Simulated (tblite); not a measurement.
## Run report: C$_{6}$H$_{10}$Cl$_{2}$OSi, geometry relaxation (part 1 of 4)

C$_{6}$H$_{10}$Cl$_{2}$OSi, computed with GFN2-xTB geometry optimisation, gas phase (tblite 0.8.0).

It belongs to a series of runs on one base structure; here: H on C replaced by CHCl2.

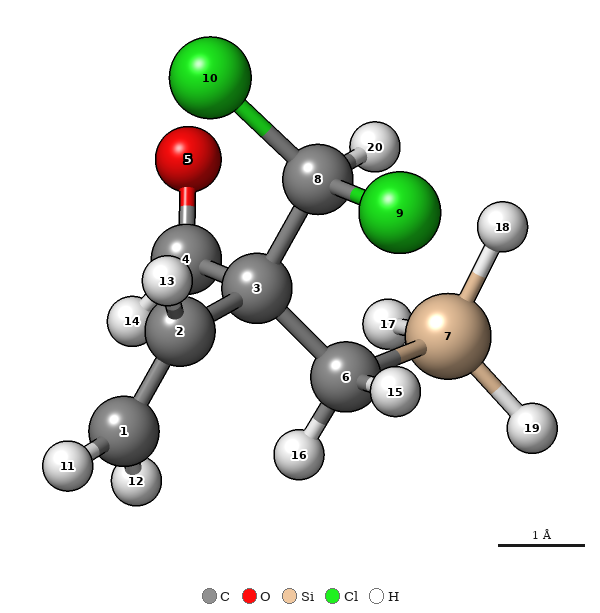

Fig. 1: The starting structure (ball-and-stick view, seen at a tilt; atoms are numbered from 1 in the order of the input). Bond lengths as drawn: C–C 1.35 to 1.54 Å, C–Cl 1.77 to 1.78 Å, C–H 1.07 to 1.12 Å, C–O 1.24 Å, C–Si 1.84 Å and H–Si 1.46 to 1.48 Å.

Input file
```
{"job": {"kind": "relax", "xc": "GFN2-xTB", "basis": "xTB"}, "charge": 0, "multiplicity": 1}
C      2.323700    -0.743400    -0.899500
C      1.538200     0.351000    -0.829700
C      0.294400     0.313400     0.014900
C      0.682300     0.201900     1.424600
O      0.331100     1.097500     2.205200
C     -0.589100    -0.826600    -0.407700
Si    -2.169300    -0.993300     0.521700
C     -0.471300     1.630700    -0.185900
Cl    -0.895900     1.805900    -1.907300
Cl     0.604400     2.944300     0.317000
H      3.225300    -0.773800    -1.483400
H      2.039600    -1.643000    -0.368500
H      1.820700     1.257800    -1.349600
H      1.261200    -0.635600     1.828700
H     -0.839900    -0.637100    -1.481100
H     -0.004100    -1.762200    -0.258000
H     -1.895100    -1.343800     1.932800
H     -2.920700     0.253600     0.525000
H     -2.947600    -2.102800    -0.035400
H     -1.393000     1.616100     0.433100
```

The first line tells a small driver script what to run in tblite; the rest is the geometry in Å.

Run as:
```bash
OMP_NUM_THREADS=1 python <driver script> task.json out
```

What the program printed
```
step      E/eV     max force
  0    -891.56179    3.891
  1    -891.69295    4.658
  2    -891.84461    0.779
  3    -891.89426    0.820
  4    -891.99002    0.845
  5    -892.02380    0.430
  6    -892.04485    0.290
  7    -892.05410    0.272
  8    -892.06727    0.260
  9    -892.07782    0.229
 10    -892.08641    0.191
 11    -892.09226    0.173
 12    -892.09724    0.142
 13    -892.10140    0.132
 14    -892.10435    0.121
 15    -892.10646    0.117
 16    -892.10848    0.120
 17    -892.11053    0.095
 18    -892.11221    0.092
 19    -892.11347    0.087
 20    -892.11462    0.091
 21    -892.11591    0.082
 22    -892.11726    0.089
 23    -892.11843    0.079
 24    -892.11925    0.059
 25    -892.11983    0.054
 26    -892.12032    0.057
 27    -892.12080    0.048
 28    -892.12129    0.049
 29    -892.12175    0.047
 30    -892.12213    0.044
 31    -892.12244    0.040
 32    -892.12283    0.048
 33    -892.12344    0.079
 34    -892.12438    0.092
 35    -892.12549    0.077
 36    -892.12635    0.057
 37    -892.12693    0.050
 38    -892.12743    0.062
 39    -892.12791    0.068
 40    -892.12842    0.060
 41    -892.12894    0.060
 42    -892.12946    0.077
 43    -892.12997    0.058
 44    -892.13038    0.122
 45    -892.13082    0.079
 46    -892.13126    0.070
 47    -892.13192    0.053
 48    -892.13231    0.045
 49    -892.13268    0.042
 50    -892.13301    0.056
 51    -892.13349    0.057
 52    -892.13413    0.075
 53    -892.13471    0.168
 54    -892.13531    0.066
 55    -892.13575    0.068
 56    -892.13644    0.088
 57    -892.13703    0.083
 58    -892.13802    0.074
 59    -892.13868    0.052
 60    -892.13910    0.108
 61    -892.13948    0.089
 62    -892.13999    0.054
 63    -892.14110    0.148
 64    -892.14157    0.078
 65    -892.14236    0.049
 66    -892.14300    0.050
 67    -892.14350    0.050
 68    -892.14395    0.075
 69    -892.14435    0.062
 70    -892.14484    0.054
 71    -892.14532    0.051
 72    -892.14576    0.046
 73    -892.14616    0.050
 74    -892.14644    0.036
 75    -892.14662    0.033
 76    -892.14680    0.031
 77    -892.14702    0.030
 78    -892.14728    0.034
 79    -892.14752    0.035
 80    -892.14772    0.030
 81    -892.14790    0.037
 82    -892.14809    0.031
 83    -892.14832    0.031
 84    -892.14848    0.032
 85    -892.14864    0.029
 86    -892.14879    0.029
 87    -892.14896    0.040
 88    -892.14915    0.037
 89    -892.14936    0.032
 90    -892.14955    0.030
 91    -892.14971    0.029
 92    -892.14987    0.036
 93    -892.15005    0.029
 94    -892.15022    0.029
 95    -892.15036    0.028
 96    -892.15048    0.025
 97    -892.15060    0.023
 98    -892.15073    0.027
 99    -892.15082    0.023
100    -892.15089    0.018
101    -892.15094    0.019
102    -892.15102    0.019
103    -892.15112    0.028
104    -892.15122    0.016
105    -892.15126    0.012
106    -892.15128    0.011
107    -892.15129    0.010
```

Trajectory as extended XYZ (Å, eV, eV/Å), 41 of the 108 frames kept, from step=0 to step=107
```
20
Properties=species:S:1:pos:R:3:forces:R:3 step=0 energy=-891.56179
C     2.3237   -0.7434   -0.8995   -0.8610   1.1670   0.0890
C     1.5382    0.3510   -0.8297    1.5950  -1.6810  -0.1620
C     0.2944    0.3134    0.0149   -0.0010   0.6690  -1.2900
C     0.6823    0.2019    1.4246   -0.9530   2.4330   2.8830
O     0.3311    1.0975    2.2052    0.7920  -2.1040  -0.7670
C    -0.5891   -0.8266   -0.4077    0.5660  -0.8540  -1.0870
Si   -2.1693   -0.9933    0.5217   -1.3080  -0.5130   1.2840
C    -0.4713    1.6307   -0.1859    0.0350  -0.1510   0.2430
Cl   -0.8959    1.8059   -1.9073   -0.0970   0.2030   0.2860
Cl    0.6044    2.9443    0.3170   -0.2630   0.5240  -0.2780
H     3.2253   -0.7738   -1.4834   -0.0380   0.0230   0.0150
H     2.0396   -1.6430   -0.3685    0.2780   0.0920  -0.1510
H     1.8207    1.2578   -1.3496   -0.1950  -0.1180   0.1560
H     1.2612   -0.6356    1.8287    0.0670  -0.1640  -0.4630
H    -0.8399   -0.6371   -1.4811    0.4450  -0.6550   0.6270
H    -0.0041   -1.7622   -0.2580   -0.4670   0.4730  -0.5900
H    -1.8951   -1.3438    1.9328    0.0260   0.0900  -0.2140
H    -2.9207    0.2536    0.5250   -0.2450  -0.0130  -0.0810
H    -2.9476   -2.1028   -0.0354    0.0560   0.1320  -0.0820
H    -1.3930    1.6161    0.4331    0.5700   0.4470  -0.4170
20
Properties=species:S:1:pos:R:3:forces:R:3 step=3 energy=-891.89426
C     2.3270   -0.7447   -0.9010   -0.2820   0.5130   0.0130
C     1.5624    0.3373   -0.8317    0.4280  -0.6910   0.1060
C     0.3017    0.3260   -0.0118    0.0140   0.0060   0.2230
C     0.6683    0.2290    1.4601   -0.1800   0.3320   0.2610
O     0.3358    1.0801    2.2376    0.0600  -0.3930   0.3910
C    -0.5866   -0.8437   -0.4245   -0.2230   0.0850   0.3030
Si   -2.2027   -1.0079    0.5558   -0.1050  -0.0170   0.0830
C    -0.4633    1.6290   -0.1869    0.2180   0.1170  -0.1900
Cl   -0.9018    1.8162   -1.8970   -0.1500   0.2090   0.0630
Cl    0.5930    2.9669    0.3056   -0.1740   0.4000  -0.1850
H     3.2217   -0.7724   -1.4811    0.2470  -0.0110  -0.1390
H     2.0513   -1.6385   -0.3752    0.1620  -0.1810   0.0120
H     1.8147    1.2490   -1.3429    0.0300   0.0600  -0.0350
H     1.2617   -0.6398    1.8077   -0.0720   0.0300  -0.3980
H    -0.8251   -0.6652   -1.4703    0.1200  -0.4590  -0.1430
H    -0.0149   -1.7553   -0.2822   -0.0390  -0.1370  -0.3580
H    -1.8927   -1.3420    1.9328    0.0750  -0.0330   0.2560
H    -2.9324    0.2532    0.5221   -0.2270  -0.0460  -0.0340
H    -2.9491   -2.1012   -0.0400   -0.1250  -0.0730  -0.1050
H    -1.3741    1.6345    0.4199    0.2230   0.2890  -0.1240
20
Properties=species:S:1:pos:R:3:forces:R:3 step=5 energy=-892.02380
C     2.3421   -0.7514   -0.9050   -0.1350   0.2750   0.0420
C     1.5804    0.3233   -0.8226   -0.0420  -0.2600   0.1810
C     0.3106    0.3308   -0.0052   -0.2480   0.1280   0.2720
C     0.6527    0.2509    1.4814    0.0800  -0.0700   0.1510
O     0.3349    1.0571    2.3111   -0.0020  -0.3640  -0.2290
C    -0.6061   -0.8447   -0.4071    0.2420   0.0270  -0.0500
Si   -2.2294   -1.0178    0.5813    0.1320   0.0800  -0.1580
C    -0.4383    1.6393   -0.2057   -0.0450   0.2070   0.0270
Cl   -0.9191    1.8412   -1.8868   -0.0990   0.0960  -0.2460
Cl    0.5712    3.0165    0.2821    0.0450   0.2070  -0.0960
H     3.2344   -0.7714   -1.4877    0.2720  -0.0190  -0.1670
H     2.0743   -1.6466   -0.3810    0.1390  -0.2510   0.0540
H     1.8126    1.2406   -1.3378    0.0860   0.0040  -0.0140
H     1.2553   -0.6392    1.7598   -0.0690   0.0750  -0.1700
H    -0.8064   -0.7225   -1.4759   -0.0970  -0.0450   0.1090
H    -0.0244   -1.7641   -0.3271   -0.0910  -0.0180   0.0910
H    -1.8847   -1.3440    1.9561   -0.0020  -0.0240   0.1580
H    -2.9601    0.2485    0.5175   -0.1410  -0.1300   0.0160
H    -2.9615   -2.1067   -0.0520   -0.0850  -0.0230   0.0020
H    -1.3437    1.6710    0.4016    0.0610   0.1070   0.0260
20
Properties=species:S:1:pos:R:3:forces:R:3 step=8 energy=-892.06727
C     2.3514   -0.7507   -0.9025    0.1090  -0.1570   0.0370
C     1.5778    0.3130   -0.8029    0.0610   0.0830  -0.0380
C     0.2990    0.3450    0.0102    0.1180   0.0160  -0.2310
C     0.6505    0.2448    1.4865   -0.0770  -0.0620  -0.1290
O     0.3282    1.0234    2.3336   -0.0750  -0.0190   0.0490
C    -0.5978   -0.8417   -0.4020   -0.1040   0.0150   0.0340
Si   -2.2244   -1.0188    0.5803   -0.0060  -0.0590   0.0820
C    -0.4332    1.6663   -0.2125   -0.0450   0.0320  -0.0420
Cl   -0.9348    1.8605   -1.9055    0.0230   0.0020   0.0440
Cl    0.5682    3.0573    0.2601    0.0390   0.0050  -0.0960
H     3.2529   -0.7701   -1.4991   -0.1860   0.0790   0.1060
H     2.1046   -1.6672   -0.3842    0.1670   0.0410  -0.0760
H     1.8181    1.2283   -1.3304    0.0090  -0.0940   0.0930
H     1.2540   -0.6423    1.7250    0.1160  -0.1590  -0.0300
H    -0.8103   -0.7447   -1.4679   -0.0580   0.1320   0.0050
H    -0.0335   -1.7707   -0.3291    0.0720   0.0370   0.1970
H    -1.8846   -1.3452    1.9734   -0.0620   0.0350  -0.1380
H    -2.9874    0.2307    0.5176   -0.0520  -0.1230   0.0130
H    -2.9733   -2.1079   -0.0538    0.0380   0.0690   0.0720
H    -1.3307    1.7007    0.4002   -0.0870   0.1250   0.0490
20
Properties=species:S:1:pos:R:3:forces:R:3 step=11 energy=-892.09226
C     2.3617   -0.7566   -0.8939   -0.0290   0.0280   0.0200
C     1.5836    0.3052   -0.7920    0.0070  -0.0290  -0.0730
C     0.2977    0.3579    0.0000   -0.0050  -0.0660   0.0460
C     0.6439    0.2298    1.4763    0.0120   0.0220   0.0230
O     0.3141    0.9890    2.3405   -0.0340  -0.1190  -0.0740
C    -0.5980   -0.8367   -0.3969   -0.0860   0.0440   0.0270
Si   -2.2191   -1.0231    0.5842   -0.1200   0.0280   0.0310
C    -0.4377    1.6889   -0.2196    0.0450  -0.1330  -0.0060
Cl   -0.9428    1.8734   -1.9168    0.0210  -0.0200   0.1350
Cl    0.5740    3.0837    0.2320    0.0120  -0.0980  -0.0700
H     3.2502   -0.7583   -1.4982    0.0410   0.0950  -0.0050
H     2.1465   -1.6836   -0.3923    0.0110  -0.0650   0.0490
H     1.8274    1.2132   -1.3167    0.0870   0.1020  -0.0440
H     1.2646   -0.6606    1.6970   -0.0440   0.0350  -0.0720
H    -0.8237   -0.7387   -1.4593    0.0120   0.0260  -0.0230
H    -0.0316   -1.7663   -0.2992    0.0370   0.1610   0.0520
H    -1.8928   -1.3424    1.9707    0.0000  -0.0150   0.0390
H    -3.0136    0.2012    0.5202   -0.0420   0.0040   0.0060
H    -2.9770   -2.1013   -0.0448    0.0240  -0.0510   0.0130
H    -1.3325    1.7360    0.4057    0.0510   0.0530  -0.0740
20
Properties=species:S:1:pos:R:3:forces:R:3 step=13 energy=-892.10140
C     2.3654   -0.7596   -0.8893   -0.0270   0.0740  -0.0190
C     1.5865    0.3025   -0.7947   -0.0670  -0.0200  -0.0130
C     0.2989    0.3577   -0.0037   -0.0750   0.0140   0.0670
C     0.6421    0.2235    1.4708    0.0430  -0.0380  -0.0140
O     0.3046    0.9704    2.3410   -0.0560  -0.0450  -0.0110
C    -0.6064   -0.8316   -0.3930    0.0250   0.0410  -0.0180
Si   -2.2271   -1.0235    0.5897   -0.0130   0.0300  -0.0250
C    -0.4360    1.6866   -0.2228    0.0480  -0.0110   0.0550
Cl   -0.9437    1.8760   -1.9096   -0.0250  -0.0410  -0.0330
Cl    0.5777    3.0850    0.2158    0.0710  -0.0690  -0.0160
H     3.2498   -0.7457   -1.4964    0.1210   0.0470  -0.0260
H     2.1636   -1.6929   -0.3925   -0.0310  -0.0140   0.0370
H     1.8373    1.2141   -1.3140    0.0580   0.0220  -0.0280
H     1.2665   -0.6664    1.6813   -0.0280   0.0280  -0.0400
H    -0.8277   -0.7335   -1.4578    0.0100  -0.0290   0.0300
H    -0.0274   -1.7515   -0.2830   -0.0290   0.0900  -0.0090
H    -1.8963   -1.3423    1.9711    0.0110  -0.0280   0.1100
H    -3.0270    0.1907    0.5217   -0.0870   0.0990   0.0070
H    -2.9758   -2.1026   -0.0399   -0.0120  -0.1120  -0.0180
H    -1.3299    1.7536    0.4022    0.0640  -0.0370  -0.0370
20
Properties=species:S:1:pos:R:3:forces:R:3 step=16 energy=-892.10848
C     2.3690   -0.7575   -0.8887    0.0360  -0.0010  -0.0280
C     1.5830    0.3005   -0.7983    0.0210   0.0250  -0.0050
C     0.2957    0.3598   -0.0032    0.0480   0.0310  -0.0620
C     0.6418    0.2168    1.4663   -0.0450   0.0040   0.0040
O     0.2909    0.9496    2.3428   -0.0330  -0.0180   0.0280
C    -0.6130   -0.8229   -0.3896   -0.0270   0.0040   0.0220
Si   -2.2363   -1.0214    0.5938   -0.0300   0.0030   0.0290
C    -0.4294    1.6874   -0.2224   -0.0040   0.0740  -0.0440
Cl   -0.9478    1.8734   -1.9086   -0.0140  -0.0430  -0.0540
Cl    0.5902    3.0804    0.2012    0.1090  -0.0130   0.0200
H     3.2594   -0.7306   -1.4948   -0.0090   0.0120   0.0620
H     2.1751   -1.6972   -0.3913   -0.0150   0.1100  -0.0450
H     1.8494    1.2139   -1.3131   -0.0320  -0.0490   0.0120
H     1.2673   -0.6705    1.6642    0.0440  -0.0340   0.0130
H    -0.8298   -0.7338   -1.4547   -0.0120  -0.0110  -0.0070
H    -0.0270   -1.7336   -0.2719   -0.0210  -0.0520  -0.0090
H    -1.8988   -1.3443    1.9811   -0.0300   0.0150  -0.0340
H    -3.0475    0.1917    0.5239   -0.0180   0.0040   0.0130
H    -2.9752   -2.1149   -0.0372    0.0420  -0.0150   0.0300
H    -1.3221    1.7638    0.3977   -0.0100  -0.0440   0.0550
20
Properties=species:S:1:pos:R:3:forces:R:3 step=19 energy=-892.11347
C     2.3738   -0.7519   -0.8916    0.0050   0.0220   0.0140
C     1.5824    0.3010   -0.8015    0.0300   0.0250   0.0010
C     0.2964    0.3650   -0.0084   -0.0010  -0.0330   0.0060
C     0.6378    0.2104    1.4626   -0.0090   0.0140   0.0090
O     0.2751    0.9307    2.3451   -0.0210  -0.0480  -0.0020
C    -0.6194   -0.8162   -0.3857   -0.0100  -0.0310   0.0010
Si   -2.2460   -1.0181    0.5986    0.0040   0.0140  -0.0070
C    -0.4252    1.6957   -0.2264    0.0020  -0.0470  -0.0290
Cl   -0.9524    1.8649   -1.9155    0.0130   0.0160   0.0360
Cl    0.6161    3.0729    0.1934    0.0220  -0.0010  -0.0100
H     3.2692   -0.7172   -1.4866    0.0260   0.0020   0.0130
H     2.1797   -1.6878   -0.3950   -0.0200  -0.0170  -0.0050
H     1.8549    1.2104   -1.3130   -0.0360   0.0670  -0.0420
H     1.2723   -0.6758    1.6539   -0.0090   0.0370   0.0050
H    -0.8340   -0.7346   -1.4521   -0.0270  -0.0070   0.0020
H    -0.0312   -1.7259   -0.2641   -0.0470  -0.0520  -0.0060
H    -1.9052   -1.3439    1.9851   -0.0370   0.0300  -0.0410
H    -3.0652    0.1938    0.5276    0.0220  -0.0580   0.0100
H    -2.9682   -2.1270   -0.0305    0.0470   0.0370   0.0420
H    -1.3159    1.7643    0.4011    0.0440   0.0300   0.0040
20
Properties=species:S:1:pos:R:3:forces:R:3 step=21 energy=-892.11591
C     2.3774   -0.7479   -0.8920   -0.0090   0.0380   0.0220
C     1.5849    0.3040   -0.8029   -0.0180   0.0100  -0.0060
C     0.2975    0.3649   -0.0115   -0.0320  -0.0310   0.0290
C     0.6349    0.2077    1.4609    0.0220  -0.0160  -0.0060
O     0.2650    0.9187    2.3476   -0.0410  -0.0190  -0.0120
C    -0.6234   -0.8159   -0.3836    0.0450  -0.0170  -0.0350
Si   -2.2501   -1.0155    0.6007    0.0710   0.0150  -0.0390
C    -0.4230    1.6965   -0.2312    0.0390  -0.0500   0.0520
Cl   -0.9536    1.8622   -1.9163    0.0090   0.0370   0.0240
Cl    0.6309    3.0694    0.1888   -0.0310  -0.0280  -0.0320
H     3.2755   -0.7108   -1.4807    0.0500  -0.0030  -0.0140
H     2.1802   -1.6834   -0.3980   -0.0160  -0.0440   0.0130
H     1.8536    1.2137   -1.3163   -0.0250   0.0590  -0.0300
H     1.2745   -0.6756    1.6496   -0.0100   0.0370  -0.0010
H    -0.8385   -0.7359   -1.4507   -0.0260  -0.0110   0.0180
H    -0.0377   -1.7280   -0.2611   -0.0520  -0.0300  -0.0070
H    -1.9118   -1.3407    1.9830   -0.0130   0.0170   0.0480
H    -3.0719    0.1896    0.5303   -0.0160   0.0070  -0.0020
H    -2.9605   -2.1295   -0.0233   -0.0020  -0.0160   0.0020
H    -1.3092    1.7670    0.4037    0.0550   0.0450  -0.0220
```

The GFN2-xTB geometry optimisation behind this (20 atoms in its input) took 2.3 s of wall time on one thread of Arm Neoverse N1, with a peak memory of 0.18 GiB. The host was shared with other jobs.
